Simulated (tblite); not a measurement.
# C5H13FSi: geometry relaxation (part 1 of 4)

- system: C5H13FSi
- method: GFN2-xTB geometry optimisation, gas phase (tblite 0.8.0)

It belongs to a series of runs on one base structure; here: constitutional isomer.

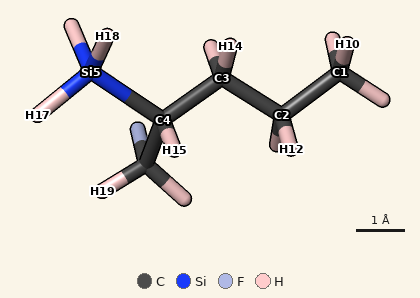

*The starting structure (stick view, seen at a tilt; atoms are numbered from 1 in the order of the input).*

Input:
```
{"job": {"kind": "relax", "xc": "GFN2-xTB", "basis": "xTB"}, "charge": 0, "multiplicity": 1}
C      2.880100    -0.184800     0.248800
C      1.439000    -0.692800     0.344900
C      0.436300     0.418900     0.117600
C     -1.039600    -0.010400     0.332300
Si    -2.257200     1.448800     0.266400
C     -1.469400    -1.142300    -0.611300
F     -1.238800    -0.760200    -1.898600
H      3.588100    -0.992600     0.422800
H      3.069800     0.234400    -0.741600
H      3.060100     0.594600     1.000000
H      1.306400    -1.500500    -0.381000
H      1.287800    -1.135600     1.350700
H      0.546100     0.811800    -0.895700
H      0.667400     1.254400     0.788300
H     -1.128700    -0.392800     1.367700
H     -2.198900     2.118600    -1.052800
H     -3.631900     0.958400     0.517400
H     -1.905000     2.428000     1.315400
H     -2.527000    -1.388800    -0.506400
H     -0.889800    -2.056500    -0.422000
```

The first line tells a small driver script what to run in tblite; the rest is the geometry in Å.

Machine: 1 CPU thread, shared host.

Command:
```bash
OMP_NUM_THREADS=1 python <driver script> task.json out
```

Log:
```
step      E/eV     max force
  0    -647.52400    0.836
  1    -647.55745    0.335
  2    -647.56757    0.229
  3    -647.57337    0.171
  4    -647.57720    0.154
  5    -647.57982    0.136
  6    -647.58211    0.138
  7    -647.58370    0.104
  8    -647.58460    0.079
  9    -647.58522    0.064
 10    -647.58584    0.075
 11    -647.58654    0.088
 12    -647.58736    0.081
 13    -647.58821    0.065
 14    -647.58902    0.073
 15    -647.58974    0.060
 16    -647.59043    0.064
 17    -647.59112    0.054
 18    -647.59175    0.057
 19    -647.59235    0.062
 20    -647.59299    0.059
 21    -647.59370    0.073
 22    -647.59443    0.063
 23    -647.59511    0.060
 24    -647.59574    0.071
 25    -647.59644    0.076
 26    -647.59724    0.086
 27    -647.59800    0.070
 28    -647.59864    0.070
 29    -647.59919    0.060
 30    -647.59965    0.046
 31    -647.60002    0.042
 32    -647.60031    0.039
 33    -647.60058    0.039
 34    -647.60089    0.052
 35    -647.60119    0.041
 36    -647.60140    0.027
 37    -647.60154    0.026
 38    -647.60169    0.032
 39    -647.60185    0.034
 40    -647.60202    0.026
 41    -647.60219    0.033
 42    -647.60233    0.025
 43    -647.60247    0.032
 44    -647.60260    0.026
 45    -647.60270    0.020
 46    -647.60278    0.021
 47    -647.60286    0.023
 48    -647.60296    0.025
 49    -647.60305    0.022
 50    -647.60315    0.022
 51    -647.60326    0.032
 52    -647.60339    0.041
 53    -647.60353    0.035
 54    -647.60369    0.032
 55    -647.60388    0.033
 56    -647.60410    0.033
 57    -647.60433    0.033
 58    -647.60455    0.037
 59    -647.60476    0.040
 60    -647.60496    0.033
 61    -647.60514    0.035
 62    -647.60527    0.033
 63    -647.60538    0.030
 64    -647.60547    0.032
 65    -647.60557    0.028
 66    -647.60566    0.017
 67    -647.60571    0.013
 68    -647.60574    0.014
 69    -647.60581    0.018
 70    -647.60588    0.021
 71    -647.60595    0.016
 72    -647.60600    0.014
 73    -647.60603    0.013
 74    -647.60607    0.013
 75    -647.60611    0.015
 76    -647.60616    0.016
 77    -647.60622    0.019
 78    -647.60627    0.017
 79    -647.60632    0.018
 80    -647.60637    0.015
 81    -647.60643    0.018
 82    -647.60650    0.020
 83    -647.60657    0.018
 84    -647.60665    0.020
 85    -647.60672    0.021
 86    -647.60678    0.020
 87    -647.60683    0.018
 88    -647.60688    0.014
 89    -647.60693    0.011
 90    -647.60696    0.015
 91    -647.60700    0.015
 92    -647.60705    0.016
 93    -647.60709    0.018
 94    -647.60714    0.021
 95    -647.60718    0.019
 96    -647.60725    0.016
 97    -647.60733    0.019
 98    -647.60742    0.022
 99    -647.60751    0.020
100    -647.60761    0.019
101    -647.60770    0.016
102    -647.60777    0.014
103    -647.60780    0.023
104    -647.60784    0.013
105    -647.60786    0.010
106    -647.60789    0.009
```

Trajectory as extended XYZ (Å, eV, eV/Å), 40 of the 107 frames kept, from step=0 to step=106:
```
20
Properties=species:S:1:pos:R:3:forces:R:3 step=0 energy=-647.52400
C     2.8801   -0.1848    0.2488   -0.0920   0.1900   0.0850
C     1.4390   -0.6928    0.3449    0.3900  -0.4670   0.4750
C     0.4363    0.4189    0.1176   -0.6420   0.1790  -0.1280
C    -1.0396   -0.0104    0.3323    0.2060  -0.1290   0.5170
Si   -2.2572    1.4488    0.2664   -0.2800   0.5950  -0.3250
C    -1.4694   -1.1423   -0.6113    0.5020   0.1570   0.6500
F    -1.2388   -0.7602   -1.8986   -0.1080  -0.0780  -0.3650
H     3.5881   -0.9926    0.4228   -0.0440   0.0070  -0.0170
H     3.0698    0.2344   -0.7416   -0.0230  -0.0360   0.1490
H     3.0601    0.5946    1.0000   -0.0430  -0.1790  -0.2260
H     1.3064   -1.5005   -0.3810   -0.0260   0.1320  -0.0070
H     1.2878   -1.1356    1.3507    0.0140   0.2020  -0.3630
H     0.5461    0.8118   -0.8957   -0.0330  -0.1110  -0.0710
H     0.6674    1.2544    0.7883   -0.1130  -0.1370   0.0600
H    -1.1287   -0.3928    1.3677    0.1380  -0.1550  -0.3240
H    -2.1989    2.1186   -1.0528   -0.0120  -0.1830   0.2930
H    -3.6319    0.9584    0.5174    0.2790   0.0260  -0.0420
H    -1.9050    2.4280    1.3154   -0.0070  -0.1980  -0.1430
H    -2.5270   -1.3888   -0.5064   -0.1390   0.1290  -0.0660
H    -0.8898   -2.0565   -0.4220    0.0330   0.0550  -0.1540
20
Properties=species:S:1:pos:R:3:forces:R:3 step=3 energy=-647.57337
C     2.8772   -0.1832    0.2514   -0.0260  -0.0210  -0.0050
C     1.4461   -0.6990    0.3530   -0.1110   0.0780  -0.0520
C     0.4209    0.4191    0.1169    0.0740  -0.0100   0.0090
C    -1.0378   -0.0061    0.3478   -0.0540   0.0530  -0.0190
Si   -2.2658    1.4691    0.2552    0.0770  -0.0710   0.0460
C    -1.4556   -1.1335   -0.5921   -0.0260   0.0150  -0.0780
F    -1.2460   -0.7668   -1.9051   -0.0570  -0.0440   0.0820
H     3.5856   -0.9906    0.4218   -0.0010  -0.0170   0.0010
H     3.0675    0.2333   -0.7351   -0.0260   0.0130  -0.0050
H     3.0587    0.5905    0.9928    0.0010   0.0430   0.0190
H     1.3062   -1.4943   -0.3812    0.0050   0.0270  -0.0220
H     1.2875   -1.1302    1.3434   -0.0150  -0.0060   0.0560
H     0.5417    0.8038   -0.8996   -0.0890  -0.1070   0.0030
H     0.6594    1.2469    0.7914   -0.0770  -0.0350   0.0380
H    -1.1207   -0.4061    1.3617    0.0650  -0.1410   0.0710
H    -2.1991    2.1124   -1.0449    0.0090   0.0440  -0.1410
H    -3.6177    0.9595    0.5148    0.0520  -0.0160  -0.0210
H    -1.9047    2.4191    1.3090    0.0300   0.0000   0.0050
H    -2.5243   -1.3779   -0.5085    0.0970   0.1300   0.0450
H    -0.8844   -2.0551   -0.4296    0.0720   0.0660  -0.0320
20
Properties=species:S:1:pos:R:3:forces:R:3 step=5 energy=-647.57982
C     2.8747   -0.1840    0.2520   -0.0130   0.0290   0.0050
C     1.4420   -0.6963    0.3525   -0.0080  -0.0260   0.0320
C     0.4195    0.4181    0.1177   -0.0260   0.0190   0.0170
C    -1.0398   -0.0024    0.3522    0.0570  -0.1240   0.0010
Si   -2.2635    1.4719    0.2535    0.1000  -0.0710  -0.0070
C    -1.4524   -1.1293   -0.5902   -0.0040  -0.0190  -0.0450
F    -1.2519   -0.7714   -1.9030    0.0010   0.0580  -0.0440
H     3.5843   -0.9909    0.4215   -0.0220  -0.0170   0.0050
H     3.0650    0.2337   -0.7332   -0.0210   0.0130  -0.0340
H     3.0583    0.5918    0.9915   -0.0060   0.0240   0.0240
H     1.3062   -1.4905   -0.3827   -0.0150   0.0010  -0.0250
H     1.2863   -1.1288    1.3446   -0.0230  -0.0010   0.0130
H     0.5344    0.7944   -0.9013   -0.0630  -0.0390  -0.0060
H     0.6518    1.2426    0.7951   -0.0140   0.0430   0.0270
H    -1.1138   -0.4196    1.3637    0.0250  -0.0340  -0.0090
H    -2.1985    2.1128   -1.0508    0.0150   0.0210  -0.0910
H    -3.6097    0.9587    0.5126   -0.0260  -0.0320  -0.0120
H    -1.9024    2.4163    1.3074    0.0440   0.0530   0.0420
H    -2.5178   -1.3661   -0.5059   -0.0410   0.0320   0.0870
H    -0.8778   -2.0504   -0.4341    0.0380   0.0720   0.0200
20
Properties=species:S:1:pos:R:3:forces:R:3 step=8 energy=-647.58460
C     2.8720   -0.1820    0.2529    0.0020   0.0130   0.0020
C     1.4394   -0.6959    0.3545    0.0340  -0.0040   0.0130
C     0.4169    0.4179    0.1206    0.0070  -0.0130   0.0110
C    -1.0363   -0.0099    0.3556    0.0040   0.0020   0.0070
Si   -2.2531    1.4691    0.2504   -0.0020   0.0260  -0.0120
C    -1.4511   -1.1276   -0.5928   -0.0100   0.0000   0.0000
F    -1.2568   -0.7680   -1.9060   -0.0120   0.0650  -0.0150
H     3.5801   -0.9916    0.4216   -0.0260   0.0190   0.0000
H     3.0603    0.2350   -0.7343   -0.0220  -0.0010   0.0070
H     3.0570    0.5947    0.9925   -0.0120  -0.0050  -0.0010
H     1.3046   -1.4870   -0.3855   -0.0120   0.0080   0.0180
H     1.2828   -1.1283    1.3469   -0.0110  -0.0120  -0.0080
H     0.5223    0.7840   -0.9028   -0.0160   0.0190   0.0160
H     0.6446    1.2438    0.7994    0.0080   0.0260  -0.0340
H    -1.1061   -0.4341    1.3645   -0.0080  -0.0160  -0.0140
H    -2.1960    2.1133   -1.0616    0.0280  -0.0530   0.0510
H    -3.6041    0.9551    0.5090    0.0430  -0.0010  -0.0250
H    -1.8960    2.4184    1.3086    0.0270  -0.0100  -0.0370
H    -2.5171   -1.3548   -0.4950   -0.0240  -0.0440   0.0330
H    -0.8686   -2.0413   -0.4359    0.0000  -0.0180  -0.0120
20
Properties=species:S:1:pos:R:3:forces:R:3 step=11 energy=-647.58654
C     2.8707   -0.1794    0.2536   -0.0150  -0.0120   0.0040
C     1.4411   -0.6959    0.3570   -0.0570   0.0250  -0.0120
C     0.4171    0.4166    0.1230   -0.0050   0.0130  -0.0110
C    -1.0346   -0.0133    0.3573   -0.0280   0.0270   0.0040
Si   -2.2477    1.4690    0.2494    0.0110  -0.0350   0.0420
C    -1.4524   -1.1272   -0.5946   -0.0030   0.0130   0.0130
F    -1.2612   -0.7569   -1.9075   -0.0550   0.0030   0.0690
H     3.5757   -0.9897    0.4219    0.0300  -0.0030   0.0030
H     3.0553    0.2359   -0.7345   -0.0080   0.0120   0.0020
H     3.0549    0.5960    0.9935   -0.0010   0.0170   0.0070
H     1.3024   -1.4850   -0.3840    0.0080  -0.0040   0.0090
H     1.2802   -1.1302    1.3472    0.0130  -0.0080   0.0120
H     0.5154    0.7827   -0.9009    0.0160   0.0050  -0.0010
H     0.6434    1.2483    0.7959    0.0080  -0.0070  -0.0180
H    -1.1048   -0.4419    1.3633   -0.0150  -0.0120   0.0160
H    -2.1903    2.1064   -1.0607    0.0350  -0.0110  -0.0270
H    -3.5967    0.9532    0.5040    0.0060  -0.0040  -0.0100
H    -1.8888    2.4187    1.3043    0.0290   0.0060  -0.0160
H    -2.5192   -1.3572   -0.4861    0.0540  -0.0240  -0.0280
H    -0.8657   -2.0395   -0.4392   -0.0240   0.0000  -0.0580
20
Properties=species:S:1:pos:R:3:forces:R:3 step=14 energy=-647.58902
C     2.8665   -0.1769    0.2557   -0.0030   0.0020   0.0070
C     1.4370   -0.6936    0.3600    0.0090  -0.0220   0.0070
C     0.4145    0.4169    0.1249   -0.0240   0.0110  -0.0080
C    -1.0351   -0.0159    0.3626    0.0200  -0.0480   0.0300
Si   -2.2390    1.4659    0.2519   -0.0060   0.0050  -0.0220
C    -1.4537   -1.1244   -0.5933    0.0080  -0.0140   0.0170
F    -1.2775   -0.7391   -1.9014   -0.0460   0.0080  -0.0220
H     3.5735   -0.9865    0.4226    0.0160   0.0130  -0.0030
H     3.0463    0.2390   -0.7334    0.0060   0.0070   0.0140
H     3.0513    0.5998    0.9952   -0.0040  -0.0020  -0.0070
H     1.3002   -1.4827   -0.3807    0.0020  -0.0160  -0.0130
H     1.2781   -1.1335    1.3489    0.0040   0.0270   0.0060
H     0.5079    0.7816   -0.8994    0.0230  -0.0130  -0.0350
H     0.6429    1.2541    0.7887    0.0040  -0.0050   0.0340
H    -1.1051   -0.4551    1.3639   -0.0010   0.0270   0.0390
H    -2.1753    2.0933   -1.0624    0.0340   0.0020  -0.0370
H    -3.5852    0.9494    0.4952   -0.0690  -0.0110   0.0220
H    -1.8727    2.4206    1.2955    0.0260   0.0360   0.0310
H    -2.5155   -1.3650   -0.4773   -0.0170  -0.0110  -0.0180
H    -0.8644   -2.0372   -0.4541    0.0170   0.0020  -0.0430
20
Properties=species:S:1:pos:R:3:forces:R:3 step=16 energy=-647.59043
C     2.8639   -0.1757    0.2573    0.0160   0.0090  -0.0030
C     1.4344   -0.6932    0.3616    0.0500  -0.0190   0.0000
C     0.4120    0.4178    0.1251    0.0250  -0.0270   0.0070
C    -1.0348   -0.0199    0.3675    0.0030  -0.0080   0.0050
Si   -2.2348    1.4640    0.2526   -0.0410   0.0420  -0.0250
C    -1.4543   -1.1239   -0.5915   -0.0140  -0.0230  -0.0220
F    -1.2912   -0.7287   -1.8982   -0.0250   0.0230  -0.0470
H     3.5741   -0.9836    0.4228   -0.0060   0.0230  -0.0030
H     3.0418    0.2414   -0.7317    0.0100   0.0030   0.0100
H     3.0490    0.6022    0.9957   -0.0090  -0.0100  -0.0030
H     1.2993   -1.4827   -0.3796   -0.0030  -0.0060  -0.0010
H     1.2775   -1.1333    1.3507   -0.0090   0.0310   0.0010
H     0.5061    0.7800   -0.9011    0.0020  -0.0260   0.0000
H     0.6431    1.2566    0.7870   -0.0100  -0.0200   0.0240
H    -1.1056   -0.4604    1.3680    0.0180   0.0290   0.0360
H    -2.1636    2.0859   -1.0666    0.0250  -0.0140   0.0070
H    -3.5841    0.9466    0.4921   -0.0270   0.0190   0.0220
H    -1.8616    2.4244    1.2926   -0.0010  -0.0030  -0.0040
H    -2.5137   -1.3708   -0.4744   -0.0480  -0.0100   0.0160
H    -0.8627   -2.0361   -0.4669    0.0450  -0.0130  -0.0200
20
Properties=species:S:1:pos:R:3:forces:R:3 step=19 energy=-647.59235
C     2.8626   -0.1732    0.2589    0.0120   0.0060  -0.0080
C     1.4358   -0.6945    0.3632   -0.0100   0.0100  -0.0040
C     0.4116    0.4153    0.1261   -0.0020  -0.0290   0.0060
C    -1.0351   -0.0253    0.3733   -0.0250   0.0240  -0.0390
Si   -2.2341    1.4648    0.2519    0.0050  -0.0260   0.0130
C    -1.4573   -1.1259   -0.5924   -0.0170   0.0110  -0.0170
F    -1.3128   -0.7127   -1.8982   -0.0200   0.0020   0.0210
H     3.5754   -0.9776    0.4229    0.0170  -0.0050   0.0030
H     3.0379    0.2456   -0.7289    0.0170   0.0130  -0.0200
H     3.0449    0.6045    0.9969   -0.0030   0.0090   0.0200
H     1.2985   -1.4841   -0.3778    0.0160  -0.0070   0.0190
H     1.2761   -1.1292    1.3536    0.0070  -0.0010   0.0080
H     0.5042    0.7743   -0.9023   -0.0120  -0.0240   0.0360
H     0.6421    1.2559    0.7875   -0.0150  -0.0430  -0.0050
H    -1.1040   -0.4621    1.3770    0.0170   0.0230  -0.0360
H    -2.1452    2.0751   -1.0717    0.0010  -0.0060   0.0130
H    -3.5863    0.9468    0.4913    0.0230   0.0560   0.0130
H    -1.8481    2.4285    1.2878   -0.0340  -0.0320  -0.0330
H    -2.5161   -1.3800   -0.4689    0.0180  -0.0100   0.0270
H    -0.8554   -2.0355   -0.4869    0.0030   0.0300  -0.0170
20
Properties=species:S:1:pos:R:3:forces:R:3 step=22 energy=-647.59443
C     2.8631   -0.1688    0.2594   -0.0140   0.0010   0.0080
C     1.4377   -0.6958    0.3655   -0.0140  -0.0130   0.0170
C     0.4097    0.4078    0.1281   -0.0320   0.0190  -0.0190
C    -1.0380   -0.0289    0.3740    0.0230  -0.0300  -0.0030
Si   -2.2324    1.4627    0.2510    0.0460  -0.0350  -0.0250
C    -1.4627   -1.1260   -0.5953    0.0140   0.0210   0.0240
F    -1.3402   -0.6946   -1.8972   -0.0340  -0.0030   0.0070
H     3.5790   -0.9711    0.4233    0.0090   0.0070  -0.0020
H     3.0367    0.2521   -0.7285    0.0100   0.0040   0.0100
H     3.0398    0.6078    1.0008    0.0080   0.0020  -0.0060
H     1.3005   -1.4872   -0.3728    0.0290  -0.0280   0.0150
H     1.2762   -1.1249    1.3578    0.0360  -0.0290   0.0110
H     0.5001    0.7640   -0.8989    0.0080   0.0190  -0.0380
H     0.6381    1.2481    0.7882   -0.0020   0.0010   0.0140
H    -1.0993   -0.4607    1.3800   -0.0300  -0.0200  -0.0430
H    -2.1252    2.0621   -1.0745   -0.0210   0.0140  -0.0150
H    -3.5854    0.9569    0.4931   -0.0200   0.0360   0.0140
H    -1.8394    2.4278    1.2778   -0.0210   0.0120   0.0220
H    -2.5170   -1.3917   -0.4575    0.0310  -0.0180   0.0130
H    -0.8464   -2.0290   -0.5112   -0.0280   0.0420  -0.0020
20
Properties=species:S:1:pos:R:3:forces:R:3 step=24 energy=-647.59574
C     2.8622   -0.1657    0.2605   -0.0070  -0.0020   0.0110
C     1.4374   -0.6970    0.3682    0.0270  -0.0180   0.0070
C     0.4067    0.4037    0.1282    0.0340   0.0100  -0.0160
C    -1.0387   -0.0331    0.3743    0.0240  -0.0070   0.0120
Si   -2.2273    1.4585    0.2490   -0.0060   0.0370  -0.0240
C    -1.4659   -1.1243   -0.5960    0.0030  -0.0060  -0.0080
F    -1.3634   -0.6810   -1.8951   -0.0360   0.0070  -0.0250
H     3.5820   -0.9657    0.4235   -0.0150   0.0210  -0.0040
H     3.0360    0.2572   -0.7274   -0.0060  -0.0070   0.0310
H     3.0367    0.6107    1.0032    0.0080  -0.0040  -0.0170
H     1.3041   -1.4914   -0.3677    0.0210  -0.0260   0.0140
H     1.2790   -1.1245    1.3620    0.0310  -0.0220   0.0030
H     0.4973    0.7581   -0.8991    0.0150   0.0290  -0.0420
H     0.6350    1.2430    0.7891   -0.0020   0.0220   0.0070
H    -1.0985   -0.4626    1.3791   -0.0410  -0.0570   0.0070
H    -2.1120    2.0532   -1.0779   -0.0290   0.0140  -0.0160
H    -3.5851    0.9669    0.4947   -0.0100   0.0260   0.0060
H    -1.8341    2.4281    1.2716   -0.0140   0.0090   0.0260
H    -2.5146   -1.4019   -0.4477   -0.0060  -0.0170   0.0180
H    -0.8420   -2.0214   -0.5294    0.0090  -0.0090   0.0110
20
Properties=species:S:1:pos:R:3:forces:R:3 step=27 energy=-647.59800
C     2.8608   -0.1608    0.2639    0.0290   0.0010   0.0020
C     1.4406   -0.7015    0.3731    0.0200   0.0090  -0.0140
C     0.4069    0.3974    0.1260    0.0310  -0.0260   0.0230
C    -1.0379   -0.0400    0.3749   -0.0340   0.0310  -0.0100
Si   -2.2206    1.4570    0.2433   -0.0360   0.0550   0.0250
C    -1.4715   -1.1228   -0.5991   -0.0160  -0.0240  -0.0290
F    -1.4089   -0.6585   -1.8944   -0.0300  -0.0140  -0.0040
H     3.5864   -0.9545    0.4237    0.0100  -0.0190   0.0130
H     3.0346    0.2652   -0.7216   -0.0240   0.0010  -0.0120
H     3.0329    0.6155    1.0056    0.0020   0.0160   0.0160
H     1.3144   -1.5035   -0.3564    0.0050   0.0000   0.0050
H     1.2893   -1.1269    1.3694   -0.0020   0.0090  -0.0100
H     0.4962    0.7522   -0.9041    0.0210  -0.0080   0.0530
H     0.6300    1.2363    0.7909    0.0190   0.0100  -0.0410
H    -1.1036   -0.4733    1.3777   -0.0090  -0.0390   0.0020
H    -2.0954    2.0418   -1.0866   -0.0340   0.0200  -0.0160
H    -3.5866    0.9897    0.4992    0.0210   0.0080  -0.0170
H    -1.8290    2.4294    1.2653    0.0020   0.0020   0.0100
H    -2.5109   -1.4220   -0.4289   -0.0120   0.0020   0.0130
H    -0.8330   -2.0099   -0.5590    0.0370  -0.0340  -0.0090
20
Properties=species:S:1:pos:R:3:forces:R:3 step=30 energy=-647.59965
C     2.8641   -0.1586    0.2658    0.0030   0.0030   0.0010
C     1.4458   -0.7042    0.3748   -0.0110   0.0000   0.0170
C     0.4095    0.3920    0.1268   -0.0430   0.0010   0.0150
C    -1.0400   -0.0405    0.3727   -0.0020  -0.0230  -0.0090
Si   -2.2212    1.4632    0.2414    0.0310  -0.0200  -0.0010
C    -1.4749   -1.1246   -0.6029    0.0050   0.0020   0.0180
F    -1.4329   -0.6539   -1.8965   -0.0190  -0.0310   0.0020
H     3.5904   -0.9517    0.4253    0.0210  -0.0040   0.0090
H     3.0330    0.2684   -0.7199   -0.0030   0.0000  -0.0140
H     3.0328    0.6189    1.0078    0.0060   0.0000   0.0050
H     1.3222   -1.5109   -0.3502    0.0040   0.0190  -0.0110
H     1.2963   -1.1280    1.3717   -0.0100   0.0100   0.0080
H     0.5006    0.7498   -0.9017    0.0140  -0.0270   0.0210
H     0.6305    1.2338    0.7882    0.0270   0.0020  -0.0080
H    -1.1092   -0.4826    1.3736    0.0010   0.0220  -0.0350
H    -2.0976    2.0426   -1.0922   -0.0280   0.0190   0.0110
H    -3.5873    1.0045    0.5010   -0.0130  -0.0150  -0.0170
H    -1.8311    2.4305    1.2667    0.0220   0.0240   0.0160
H    -2.5103   -1.4311   -0.4187    0.0090  -0.0070  -0.0020
H    -0.8259   -2.0070   -0.5708   -0.0140   0.0250  -0.0270
```

Time and hardware: the GFN2-xTB geometry optimisation behind this (20 atoms in its input) took 1.2 s of wall time on one thread of Arm Neoverse N1, with a peak memory of 0.18 GiB. The machine was shared with other jobs, which can slow a run.
